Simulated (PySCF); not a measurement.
**C₄H₁₄Si₂: NMR shielding calculation**

The run: NMR shielding calculation of C₄H₁₄Si₂. Method and program: GIAO PBE0/pcSseg-1 NMR shielding, non-relativistic, gas phase (PySCF 2.14.0).

The geometry comes from this level: GFN2-xTB, MD frame at 800 fs, 600 K. It belongs to a series of runs on one base structure; here: MD frame at 800 fs, 600 K. Figures and captions count atoms from 1; the log counts them from 0 in places.

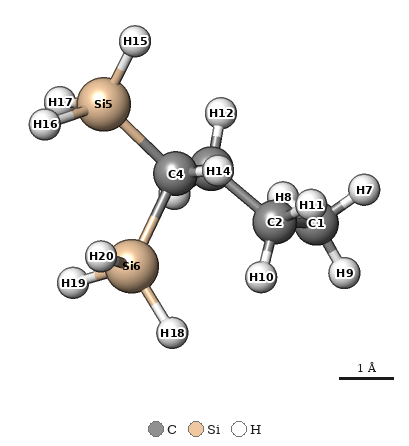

The structure as given in the input (ball-and-stick view, seen at a tilt; atoms are numbered from 1 in the order of the input). Bond lengths as drawn: C–C 1.54 to 1.59 Å, C–H 1.04 to 1.19 Å, C–Si 1.90 to 1.94 Å and H–Si 1.42 to 1.59 Å.

**Input file**
```
{"job": {"kind": "nmr", "xc": "PBE0", "basis": "pcSseg-1", "pop": false}, "charge": 0, "multiplicity": 1}
C     -2.499700    -1.514700     0.686300
C     -1.428700    -0.550900     1.355300
C     -0.018800    -1.180700     1.377700
C      0.922300    -0.124300     2.052400
Si     2.685900    -0.694800     2.461000
Si     1.125200     1.492900     1.002700
H     -3.023100    -1.969500     1.541800
H     -1.956200    -2.260000     0.182900
H     -3.346600    -0.991300     0.271600
H     -1.483700     0.458700     0.912100
H     -1.672000    -0.269700     2.490300
H      0.096400    -2.211600     1.765100
H      0.218200    -1.254600     0.261300
H      0.414600     0.182500     2.908000
H      2.731400    -1.293400     3.748100
H      3.808300     0.376900     2.521600
H      3.104300    -1.421000     1.260700
H      0.036100     2.424000     0.736600
H      1.717500     1.186400    -0.373000
H      2.093500     2.367000     1.908700
```

The first line tells a small driver script what to run in PySCF; the rest is the geometry in Å.

Machine: 1 CPU thread, shared host.

Launched with:
```bash
OMP_NUM_THREADS=1 python <driver script> task.json out
```

**Output**
```
coarse grid: 16272 points
cycle   1  E = -739.2099482733  dE = -3.736e-02  |g| = 3.794e-01  |ddm| = 3.733e+00
cycle   2  E = -739.1958541070  dE =  1.409e-02  |g| = 4.420e-01  |ddm| = 7.341e-01
cycle   3  E = -739.2478127769  dE = -5.196e-02  |g| = 4.980e-02  |ddm| = 4.549e-01
cycle   4  E = -739.2483784562  dE = -5.657e-04  |g| = 2.332e-02  |ddm| = 7.759e-02
cycle   5  E = -739.2485169619  dE = -1.385e-04  |g| = 4.295e-03  |ddm| = 2.388e-02
cycle   6  E = -739.2485211862  dE = -4.224e-06  |g| = 7.830e-04  |ddm| = 4.695e-03
final grid: 143896 points
cycle   7  E = -739.2854266541  dE = -3.191e-05  |g| = 7.353e-03  |ddm| = 2.841e-02
cycle   8  E = -739.2854177805  dE =  8.874e-06  |g| = 9.234e-03  |ddm| = 1.552e-02
cycle   9  E = -739.2854408058  dE = -2.303e-05  |g| = 7.229e-04  |ddm| = 9.112e-03
cycle  10  E = -739.2854409230  dE = -1.172e-07  |g| = 2.314e-04  |ddm| = 8.878e-04
cycle  11  E = -739.2854409362  dE = -1.316e-08  |g| = 4.227e-05  |ddm| = 2.208e-04
cycle  12  E = -739.2854409366  dE = -3.902e-10  |g| = 1.654e-05  |ddm| = 6.586e-05
```

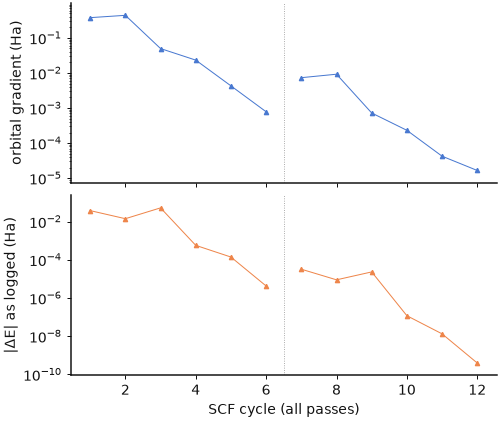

Convergence of the self-consistent field: orbital gradient and size of the energy change against the SCF cycle. The dotted line marks the change from a coarse to the final integration grid. The first 6 cycles use a coarse grid, the final grid takes over at cycle 7, and the field converges after 12 cycles in all.

```
converged SCF energy = -739.2854409366

GIAO shielding tensors (ppm)
atom      isotropic    diamagn.    paramagn.     s11        s22        s33       span
  0 C      175.364     241.227     -65.863    154.931    170.310    200.850     45.919
  1 C      142.871     248.495    -105.624    117.381    139.220    172.010     54.630
  2 C      148.384     254.455    -106.071    128.222    143.185    173.745     45.523
  3 C      179.949     257.193     -77.244    158.341    174.428    207.077     48.736
  4 Si     417.767     879.003    -461.236    349.403    403.929    499.970    150.567
  5 Si     403.138     879.844    -476.706    351.912    374.562    482.940    131.028
  6 H       29.870      26.712       3.158     24.902     28.336     36.373     11.470
  7 H       31.605      29.734       1.871     26.346     31.428     37.041     10.694
  8 H       30.421      28.569       1.851     25.699     27.782     37.781     12.081
  9 H       29.248      33.896      -4.648     23.645     31.135     32.964      9.318
 10 H       28.435      30.086      -1.650     24.094     28.738     32.473      8.379
 11 H       29.479      32.631      -3.152     24.305     29.668     34.464     10.160
 12 H       29.217      34.159      -4.942     25.955     28.761     32.935      6.980
 13 H       32.695      34.508      -1.814     28.458     31.697     37.929      9.471
 14 H       27.918      28.798      -0.880     23.718     25.758     34.278     10.560
 15 H       26.609      27.507      -0.898     23.023     25.564     31.242      8.219
 16 H       27.668      28.547      -0.878     24.056     26.299     32.651      8.595
 17 H       27.310      30.444      -3.134     23.252     26.210     32.468      9.217
 18 H       27.017      29.473      -2.456     23.992     25.076     31.984      7.992
 19 H       26.278      29.005      -2.727     22.443     25.047     31.343      8.901
```

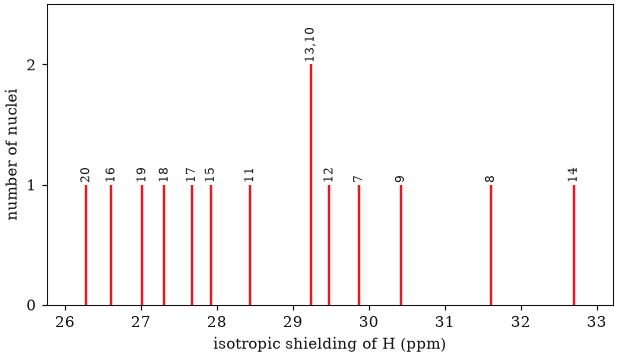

Isotropic shieldings of the hydrogen nuclei in this fixed geometry, labelled by atom number; shielding grows to the right, so chemical shift grows to the left. The least shielded is H20 (26.3 ppm), the most shielded H14 (32.7 ppm).

**Results in brief**

```csv
quantity,value
outcome,converged
total energy,−739.285441 hartree
HOMO,−8.28 eV
LUMO,0.27 eV
dipole moment,1.74 D
"isotropic shielding, C",142.9 to 179.9 ppm
"isotropic shielding, Si",403.1 to 417.8 ppm
"isotropic shielding, H",26.3 to 32.7 ppm
wall time,67 s
peak memory,0.87 GiB
```

Hardware used: one thread of Intel Xeon at 2.5 GHz. The machine was shared with other jobs.
